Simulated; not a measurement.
## Single-point calculation of BaLiF$_{3}$

BaLiF$_{3}$ (Pm-3m, 5 atoms in the cell), computed with DFT, r2SCAN, plane waves, PAW, no spin polarisation.

The structure was made by a generator, so it may or may not be a known phase. Figures and captions count atoms from 1; the log counts them from 0 in places.

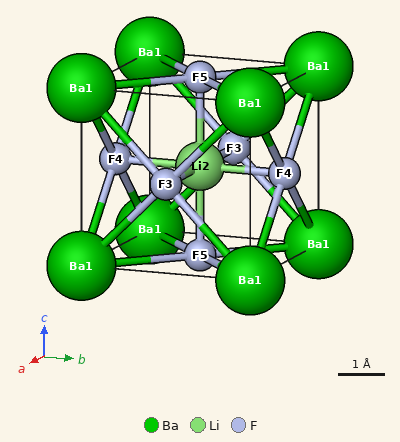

*The structure as given in the input (ball-and-stick view of the cell of the calculation, seen slightly off an axis; atoms are numbered from 1 in the order of the input).*

Input file
```yaml
crystal:
  lattice:
    - [4.0357320339, 0.0, 0.0]
    - [0.0, 4.0357320339, 0.0]
    - [0.0, 0.0, 4.0357320339]
  atoms:
    - { symbol: Ba, position: [0.0, 0.0, 0.0] }
    - { symbol: Li, position: [0.5, 0.5, 0.5] }
    - { symbol: F, position: [0.0, 0.5, 0.5] }
    - { symbol: F, position: [0.5, 0.0, 0.5] }
    - { symbol: F, position: [0.5, 0.5, 0.0] }
  symmetry: { detect: false }
basis:
  ecutwfc: 500
  precision: f64
kpoints:
  mp_grid: { grid: [6, 6, 6] }
hamiltonian:
  xc: r2scan
scf:
  occupations: { method: gaussian, width: 0.02 }
  algorithm: direct_min
  eigensolver: { kind: davidson }
output:
  forces: true
  eigenvalues: true
  stress: true
```

Machine: 1 thread of Arm Neoverse V2, 24 GiB of memory available, shared host.

Launch command:
```bash
dft run input.yaml --threads 1 --pin off --max-ram 2048MiB --backend cpu --events-out ev --progress --plain --runs-dir out
```

The program's output
```
Engine: dft, aarch64-unknown-linux-gnu
Pseudopotentials: kind: paw
Pseudopotential: Ba, paw, valence charge 10, recommended cutoff 500 eV (meta_gga), Ba.paw
Pseudopotential: Li, paw, valence charge 3, recommended cutoff 500 eV (meta_gga), Li.paw
Pseudopotential: F, paw, valence charge 7, recommended cutoff 500 eV (meta_gga), F.paw
Functional definition: r2SCAN
  parameter k0 = 0.174
  parameter k1 = 0.065
  parameter a1 = 4.9479
  exchange = r2scan_x(k0 = k0, k1 = k1, a1 = a1)
  correlation = r2scan_c
Crystal: 5 atoms, lattice volume = 65.731 Å³
Basis set: ecut = 500 eV, 1743 PW (Γ), exchange–correlation on 120×120×120 points (64 copies of the dense FFT grid, shifted against one another)
Bands: 22, of which v1, the nominal top of the filled ones, is band 17 counted from 1 (16 counted from 0)
Symmetry: 1 space group operations
k-points: 112 of 216 (time reversal used)
Non-local potential: Ba, projectors of the file, l = 0: 3, l = 1: 2, l = 2: 2, l = 3: 2
Non-local potential: Li, projectors of the file, l = 0: 3, l = 1: 2, l = 2: 1
Non-local potential: F, projectors of the file, l = 0: 2, l = 1: 2, l = 2: 1
PAW form: soft (Blöchl's): semilocal exchange-correlation on the pseudo side does not see the compensation charge
PAW frozen core: Ba, regenerated for the run's functional (the file was generated under x = pbe(κ = 0.804, μ = 0.2195149727645171), c = pbe(β = 0.06672455060314922))
PAW frozen core: F, regenerated for the run's functional (the file was generated under x = pbe(κ = 0.804, μ = 0.2195149727645171), c = pbe(β = 0.06672455060314922))
PAW one-centre angular grid: Ba, 302 points (default); XC on 160 Gauss nodes
PAW one-centre angular grid: Li, 302 points (default); XC on 327 of its mesh's 2665 points in the sphere
PAW one-centre angular grid: F, 302 points (default); XC on 160 Gauss nodes
Initial density: superposition of atomic densities (neutral atoms: chi_scale 0, normalization atom), corrected by the library's trained network
Initial wavefunctions: pseudopotential atomic-orbital guess
Functional: x = r2scan, c = r2scan; τ floored in thin density (d = 2e-4 eV/Å³)
SCF iter   1: F=—  HF=-8609.014118 eV  |F-HF|=—  |Δ(HF+E_count)|=         —  Δρ=9.09e-3  dr2=6.12e-2  dr2_τ=9.20e-2  ethr=1.77e-3  ⟨swp⟩=13.2  Hψ=14429  notcnv=1
preconditioner: auto → Resta (q_TF=auto, 2.444 Å⁻¹)  ε∞=3.1  [insulator: Δε(μ)=7.653 eV  Ē_g=17.967 eV  σ=0.020 eV  W_gap=1.00  n_scr=18 (ndim 8)  ℏωp=25.9 eV  f_vac=0.000  D(μ)=0.00/eV (n_scr^D=0)  ε∞_Penn≈3.1]
SCF iter   2: F=—  HF=-8609.125777 eV  |F-HF|=—  |Δ(HF+E_count)|=   1.12e-1  Δρ=8.66e-3  dr2=2.84e-2  dr2_τ=2.30e-3  ethr=1.80e-4  ⟨swp⟩=6.1  Hψ=9320  notcnv=0  defer=14
iter 3 solved again at ethr=5.24e-7 eV; its pass at ethr=8.34e-5 eV (dr2=1.78e-4 eV) is discarded
SCF iter   3: F=—  HF=-8609.117049 eV  |F-HF|=—  |Δ(HF+E_count)|=   8.73e-3  Δρ=6.25e-4  dr2=1.31e-4  dr2_τ=9.36e-6  ethr=5.24e-7  ⟨swp⟩=5.1  Hψ=14242  notcnv=0  defer=18
eigensolver tolerance schedule: the retry pair's looser diagonalisation over-reported the residual by 0.36 of it (diagonalisation noise at 0.36 of the residual, at the tolerance the schedule requests for it); recorded, not acted on — ethr = c·dr2/N_el stays at c = 1.0e-1
SCF iter   4: F=—  HF=-8609.117026 eV  |F-HF|=—  |Δ(HF+E_count)|=   2.34e-5  Δρ=1.96e-5  dr2=1.86e-7  dr2_τ=1.94e-8  ethr=3.87e-7  ⟨swp⟩=2.3  Hψ=4537  notcnv=0  defer=14
SCF iter   5: F=-8609.117026 eV  HF=-8609.117026 eV  |F-HF|=9.20e-9  |Δ(HF+E_count)|=   1.40e-7  Δρ=6.47e-6  dr2=1.12e-8  dr2_τ=1.33e-9  ethr=5.48e-10  ⟨swp⟩=4.8  Hψ=8098  notcnv=0  defer=9
SCF 1 converged in 5 iterations: F = -8609.117026 eV  dr2 = 1.12e-8
  Residual-converged pass: ⟨swp⟩=2.9  Hψ=5454  notcnv=0  max |occ|·‖R‖ = 6.6e-6 eV (tolerance 6.7e-6 eV)  dr2=1.14e-8  dr2_τ=1.35e-9  dr2_onsite=3.03e-9  max |Δocc| = 0.0e0
  greatest PAW one-centre occupation: 0.999 electrons in one spin orbital (limit 2), on the Li atom at site 1 (counted from 0), in its partial waves of l = 0
SCF converged after 5 iterations
Stability not checked: this state was not tested for a lower state beside it, because a direct minimisation reached the state, and no test of it is asked (direct_minimisation; see scf.lower_state_search)
Free energy (F): -8609.117026 eV
Harris-Foulkes:  -8609.117026 eV  (|F-HF|=9.20e-9)
Internal energy: -8609.117026 eV  (E = F + TS)
E sigma→0 (E₀):  -8609.117026 eV
Fermi energy:    7.658559 eV
--- Per-component energies (eV) ---
  E_band       = -189.210640
  E_kinetic    = 818.126489
  E_local      = -1955.963071  (includes V_loc(G=0)·N_el)
  E_nonlocal   = 240.353498
  E_hartree    = 724.808183
  E_xc         = -409.095738
  E_vxc        = -516.519031  (∫ρ·V_xc dr)
  E_paw        = -5882.092165  (= ΣΔE_a)
  E_vpaw       = -258.961817  (= ΣTr[D̂ρ^β])
  E_aug_tail   = 0.002745  (compensation charges beyond the density's cutoff)
  E_vtau       = 34.139464  (kinetic-family band-sum trace: ∫τ·v_τ [+ j·A + Jᵃ·Aᵃ] dr)
  E_ewald      = -2145.233208
  E_core_change = -0.023759  (= ΣΔE_core)
  E_smearing   = -0.000000  (= −TS)
  E_closure    = -0.000000  (closes the sum)
  Σ components = -8609.117026   (vs F -8609.117026, Δ=0.00e0)
--- Forces (eV/Å), atoms counted from 1 ---
  atom   1  Ba    -0.00000011     0.00000001    -0.00000012
  atom   2  Li    -0.00000000    -0.00000003     0.00000011
  atom   3  F     -0.00000033    -0.00000012    -0.00000006
  atom   4  F      0.00000002    -0.00000016     0.00000012
  atom   5  F     -0.00000019    -0.00000027     0.00000022
  max |Σ_I F_I| component: 6.16e-7 eV/Å
--- Stress (GPa, compression-positive) ---
       -2.947574       0.000000       0.000002
        0.000000      -2.947570      -0.000002
        0.000002      -0.000002      -2.947571
  P = ⅓ Tr σ = -2.9476 GPa (-29.476 kbar)
--- Band table (eV; the first three rows and the last of 112) ---
  k-point 0: bands = ["-37.8736", "-20.1284", "-16.6566", "-16.3506", "-16.3506", "-4.6840", "-4.6840", "-4.6840", "2.2078", "2.2078", "2.2078", "3.2138", "3.2138", "3.2138", "3.9967", "3.9967", "3.9967", "11.3204", "11.3204", "12.9161", "14.5731", "14.5731"]
  k-point 1: bands = ["-37.8733", "-20.0916", "-16.6806", "-16.3917", "-16.3481", "-4.6838", "-4.6435", "-4.6435", "2.1768", "2.1768", "2.2668", "3.1103", "3.1671", "3.1671", "3.7771", "3.9198", "3.9198", "11.6312", "11.7868", "13.4779", "14.6566", "14.7806"]
  k-point 2: bands = ["-37.8728", "-20.0143", "-16.7474", "-16.4585", "-16.3433", "-4.6838", "-4.5597", "-4.5597", "2.0602", "2.0602", "2.4489", "2.9161", "3.1740", "3.1740", "3.3153", "3.7273", "3.7273", "12.2939", "12.7342", "14.8449", "15.0904", "15.1813"]
  k-point 111: bands = ["-37.8701", "-19.8149", "-16.5652", "-16.5651", "-16.5651", "-5.2221", "-5.2221", "-5.2221", "1.4992", "3.0342", "3.0342", "3.0342", "3.8072", "3.8072", "3.8684", "3.8684", "3.8684", "12.7719", "12.7719", "12.7719", "16.4460", "16.4460"]
```

Summary

- outcome: converged
- space group (tolerance 0.01 Å): Pm-3m (221)
- electrons treated: 34
- free energy: −8609.1170 eV
- Fermi energy: 7.659 eV
- gap on the k-point mesh: 7.32 eV
- pressure: −2.95 GPa
- largest force (length of the vector): under 0.001 eV/Å
- wall time: 72 s
- peak memory: 0.67 GiB

Notes

Settings chosen away from the usual ones: scf.algorithm set to direct_min; scf.eigensolver.kind set to davidson; basis.precision set to f64; crystal.symmetry set to {"detect": false}.
